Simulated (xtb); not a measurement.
**C3H7P: energy and gradient calculation**

System: C3H7P.
Method: GFN2-xTB (xtb 6.7.1).

The geometry was optimised with GFN2-xTB.

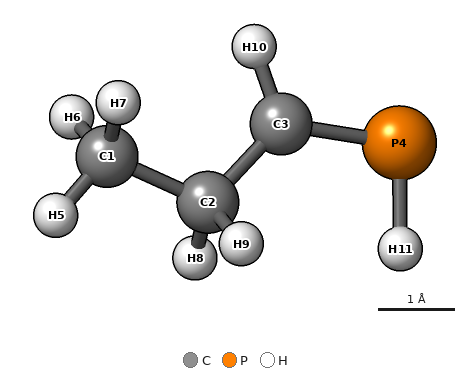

**Figure 1.** The structure (ball-and-stick view, seen at a tilt; atoms are numbered from 1 in the order of the input). Bond lengths as drawn: C–C 1.50 to 1.52 Å, C–H 1.08 to 1.10 Å, C–P 1.67 Å and H–P 1.41 Å.

## Input file (struc.tmol)
```
$coord
     -0.927685451840      2.632407388865     -0.194849660710  c
     -0.642714752246     -0.213728024695     -0.513533074367  c
      1.571004916446     -1.241909111843      0.914136115526  c
      2.514715245823     -4.251354657093      1.070359774249  p
     -2.550809014804      3.314768595206     -1.255817496120  h
      0.749314202937      3.606164363623     -0.877928962979  h
     -1.199087917859      3.112851358790      1.785715598726  h
     -0.432803974323     -0.667526856263     -2.522274150322  h
     -2.369792149326     -1.158723367837      0.125799068116  h
      2.677704124072      0.128161225772      1.957283833581  h
      0.610154771119     -5.261110914526     -0.488909942963  h
$end
```

Command:
```bash
xtb --acc 0.01 --grad --gfn 2 -- struc.tmol > run.log
```

## Log
```
* xtb version 6.7.1
   ID    Z sym.   atoms
    1    6 c      1-3
    2   15 p      4
    3    1 h      5-11

           -------------------------------------------------
          |                Calculation Setup                |
           -------------------------------------------------

          program call               : xtb --acc 0.01 --grad --gfn 2 -- struc.tmol
          coordinate file            : struc.tmol
          omp threads                :                     1

           -------------------------------------------------
          |                 G F N 2 - x T B                 |
           -------------------------------------------------

      * Hamiltonian:
        H0-scaling (s, p, d)           1.850000    2.230000    2.230000
        zeta-weighting                 0.500000
      * Dispersion:
        s8                             2.700000
        a1                             0.520000
        a2                             5.000000
        s9                             5.000000
      * Repulsion:
        kExp                           1.500000    1.000000
        rExp                           1.000000
      * Coulomb:
        alpha                          2.000000
        third order                    shell-resolved
        anisotropic                    true
        a3                             3.000000
        a5                             4.000000
        cn-shift                       1.200000
        cn-exp                         4.000000
        max-rad                        5.000000

          ...................................................
          :                      SETUP                      :
          :.................................................:
          :  # basis functions                  29          :
          :  # atomic orbitals                  28          :
          :  # shells                           16          :
          :  # electrons                        24          :
          :  max. iterations                   250          :
          :  Hamiltonian                  GFN2-xTB          :
          :  restarted?                      false          :
          :  GBSA solvation                  false          :
          :  PC potential                    false          :
          :  electronic temp.          300.0000000     K    :
          :  accuracy                    0.0100000          :
          :  -> integral cutoff          0.4500000E+02      :
          :  -> integral neglect         0.1000000E-09      :
          :  -> SCF convergence          0.1000000E-07 Eh   :
          :  -> wf. convergence          0.1000000E-05 e    :
          :  Broyden damping             0.4000000          :
          :  net charge                          0          :
          :  unpaired electrons                  0          :
          ...................................................

 iter      E             dE          RMSdq      gap      omega  full diag
   1    -12.5849523 -0.125850E+02  0.376E+00    3.14       0.0  T
   2    -12.6042959 -0.193436E-01  0.382E+00    3.18       1.0  T
   3    -12.6348850 -0.305892E-01  0.189E+00    3.07       1.0  T
   4    -12.6352174 -0.332380E-03  0.325E-01    3.06       1.0  T
   5    -12.6352651 -0.476672E-04  0.164E-01    3.07       1.0  T
   6    -12.6353375 -0.724190E-04  0.337E-02    3.08       1.0  T
   7    -12.6353385 -0.970119E-06  0.216E-02    3.08       1.4  T
   8    -12.6353387 -0.233002E-06  0.619E-03    3.08       4.9  T
   9    -12.6353387  0.386009E-07  0.382E-03    3.08       7.9  T
  10    -12.6353387 -0.430789E-07  0.174E-03    3.08      17.3  T
  11    -12.6353387 -0.827741E-08  0.509E-04    3.08      59.2  T
  12    -12.6353387 -0.562256E-09  0.118E-04    3.08     256.4  T
  13    -12.6353387 -0.534399E-10  0.164E-05    3.08    1834.7  T
  14    -12.6353387 -0.408562E-13  0.494E-06    3.08    6106.2  T
  15    -12.6353387 -0.104805E-12  0.819E-07    3.08   36806.4  T

   *** convergence criteria satisfied after 15 iterations ***

         #    Occupation            Energy/Eh            Energy/eV
      -------------------------------------------------------------
         1        2.0000           -0.6545814             -17.8121
       ...           ...                  ...                  ...
         6        2.0000           -0.4960973             -13.4995
         7        2.0000           -0.4880602             -13.2808
         8        2.0000           -0.4548638             -12.3775
         9        2.0000           -0.4532971             -12.3348
        10        2.0000           -0.4384905             -11.9319
        11        2.0000           -0.4050210             -11.0212
        12        2.0000           -0.3808125             -10.3624 (HOMO)
        13                         -0.2677405              -7.2856 (LUMO)
        14                         -0.1686696              -4.5897
        15                         -0.0770348              -2.0962
        16                         -0.0144206              -0.3924
        17                          0.0417446               1.1359
       ...                                ...                  ...
        28                          0.9522553              25.9122
      -------------------------------------------------------------
                  HL-Gap            0.1130720 Eh            3.0768 eV
             Fermi-level           -0.3242765 Eh           -8.8240 eV

 SCC (total)                   0 d,  0 h,  0 min,  0.016 sec
 SCC setup                      ...        0 min,  0.000 sec (  1.134%)
 Dispersion                     ...        0 min,  0.000 sec (  0.772%)
 classical contributions        ...        0 min,  0.000 sec (  0.388%)
 integral evaluation            ...        0 min,  0.002 sec ( 13.106%)
 iterations                     ...        0 min,  0.009 sec ( 56.011%)
 molecular gradient             ...        0 min,  0.004 sec ( 27.045%)
 printout                       ...        0 min,  0.000 sec (  1.306%)

         :::::::::::::::::::::::::::::::::::::::::::::::::::::
         ::                     SUMMARY                     ::
         :::::::::::::::::::::::::::::::::::::::::::::::::::::
         :: total energy             -12.462399942366 Eh    ::
         :: gradient norm              0.000041850599 Eh/a0 ::
         :: HOMO-LUMO gap              3.076845717954 eV    ::
         ::.................................................::
         :: SCC energy               -12.635336753352 Eh    ::
         :: -> isotropic ES            0.001880114135 Eh    ::
         :: -> anisotropic ES          0.001540793591 Eh    ::
         :: -> anisotropic XC          0.007709210943 Eh    ::
         :: -> dispersion             -0.005784163450 Eh    ::
         :: repulsion energy           0.172936810986 Eh    ::
         :: add. restraining           0.000000000000 Eh    ::
         :: total charge              -0.000000000000 e     ::
         :::::::::::::::::::::::::::::::::::::::::::::::::::::

           -------------------------------------------------
          |                Property Printout                |
           -------------------------------------------------

    * Orbital Energies and Occupations

         #    Occupation            Energy/Eh            Energy/eV
      -------------------------------------------------------------
         1        2.0000           -0.6545814             -17.8121
         2        2.0000           -0.6244924             -16.9933
         3        2.0000           -0.5828669             -15.8606
         4        2.0000           -0.5553915             -15.1130
         5        2.0000           -0.5133429             -13.9688
         6        2.0000           -0.4960973             -13.4995
         7        2.0000           -0.4880602             -13.2808
         8        2.0000           -0.4548638             -12.3775
         9        2.0000           -0.4532971             -12.3348
        10        2.0000           -0.4384905             -11.9319
        11        2.0000           -0.4050210             -11.0212
        12        2.0000           -0.3808125             -10.3624 (HOMO)
        13                         -0.2677405              -7.2856 (LUMO)
        14                         -0.1686696              -4.5897
        15                         -0.0770348              -2.0962
        16                         -0.0144206              -0.3924
        17                          0.0417446               1.1359
        18                          0.0752566               2.0478
        19                          0.1169596               3.1826
        20                          0.1497391               4.0746
        21                          0.1647352               4.4827
        22                          0.1798358               4.8936
        23                          0.1830344               4.9806
       ...                                ...                  ...
        28                          0.9522553              25.9122
      -------------------------------------------------------------
                  HL-Gap            0.1130720 Eh            3.0768 eV
             Fermi-level           -0.3242765 Eh           -8.8240 eV

     #   Z          covCN         q      C6AA      α(0)
     1   6 c        3.753    -0.102    22.508     6.765
     2   6 c        3.851    -0.048    21.389     6.578
     3   6 c        2.834    -0.040    28.986     8.823
     4  15 p        1.960    -0.092   184.003    25.625
     5   1 h        0.925     0.035     2.514     2.479
     6   1 h        0.925     0.038     2.480     2.463
     7   1 h        0.925     0.038     2.480     2.463
     8   1 h        0.924     0.045     2.382     2.414
     9   1 h        0.924     0.045     2.384     2.415
    10   1 h        0.929     0.039     2.463     2.454
    11   1 h        0.976     0.042     2.415     2.428

 Mol. C6AA /au·bohr⁶  :       1525.136134
 Mol. C8AA /au·bohr⁸  :      47112.656709
 Mol. α(0) /au        :         64.906993

Wiberg/Mayer (AO) data.
largest (>0.10) Wiberg bond orders for each atom

 ---------------------------------------------------------------------------
     #   Z sym  total        # sym  WBO       # sym  WBO       # sym  WBO
 ---------------------------------------------------------------------------
     1   6 c    3.997 --     2 c    1.018     7 h    0.988     6 h    0.988
                             5 h    0.986
     2   6 c    3.998 --     3 c    1.037     1 c    1.018     9 h    0.956
                             8 h    0.956
     3   6 c    3.984 --     4 p    1.952     2 c    1.037    10 h    0.965
     4  15 p    3.032 --     3 c    1.952    11 h    0.977
     5   1 h    0.999 --     1 c    0.986
     6   1 h    0.999 --     1 c    0.988
     7   1 h    0.999 --     1 c    0.988
     8   1 h    0.998 --     2 c    0.956
     9   1 h    0.998 --     2 c    0.956
    10   1 h    0.998 --     3 c    0.965
    11   1 h    0.998 --     4 p    0.977
 ---------------------------------------------------------------------------

Topologies differ in total number of bonds
Writing topology from bond orders to xtbtopo.mol

molecular dipole:
                 x           y           z       tot (Debye)
 q only:       -0.272       0.253      -0.153
   full:       -0.526       0.472      -0.299       1.950
molecular quadrupole (traceless):
                xx          xy          yy          xz          yz          zz
 q only:       -0.203       1.472      -0.229      -0.157       0.962       0.432
  q+dip:       -0.283       4.012      -1.166      -0.485       2.454       1.449
   full:       -0.465       4.163      -1.237      -1.099       2.433       1.702

           -------------------------------------------------
          | TOTAL ENERGY              -12.462399942366 Eh   |
          | GRADIENT NORM               0.000041850599 Eh/α |
          | HOMO-LUMO GAP               3.076845717954 eV   |
           -------------------------------------------------

------------------------------------------------------------------------
------------------------------------------------------------------------
 total:
 *  cpu-time:     0 d,  0 h,  0 min,  0.041 sec
 * ratio c/w:     0.995 speedup
 SCF:
 *  cpu-time:     0 d,  0 h,  0 min,  0.017 sec
 * ratio c/w:     0.997 speedup
```

## Standard error
```
normal termination of xtb
```

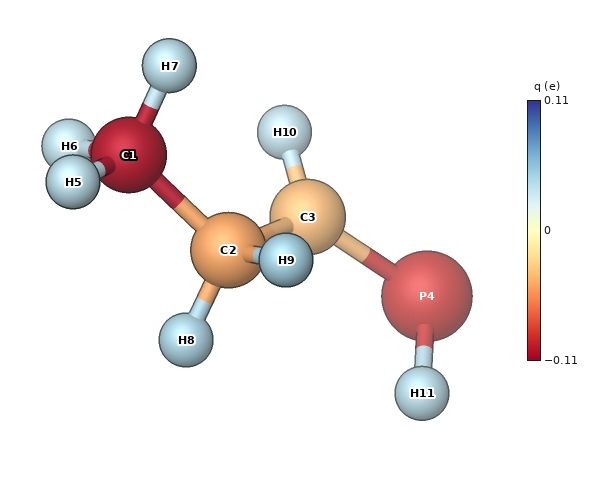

**Figure 2.** Mulliken charges, as the colour of each atom (ball-and-stick view, seen at a tilt; atoms are numbered from 1 in the order of the input). By element: C −0.10 to −0.04, P −0.09 and H +0.04 to +0.05 e.

## Key numbers

- outcome: converged
- electrons treated: 24
- total energy: −12.462400 hartree
- dispersion energy: −0.005784 hartree
- basis functions: 29
- largest force: 0.001 eV/Å
- HOMO: −10.36 eV
- LUMO: −7.29 eV
- dipole moment: 1.95 D
- hardware: 1 thread of Intel Xeon @ 2.50GHz (Skylake/Cascade Lake), 189 GiB of memory available, shared host
- peak memory: 0.071 GiB

## Remarks

Settings chosen away from the usual ones: method = gfn2-xtb; task = gradient; x = {"accuracy": 0.01}; geo = {"prev": "A"}.
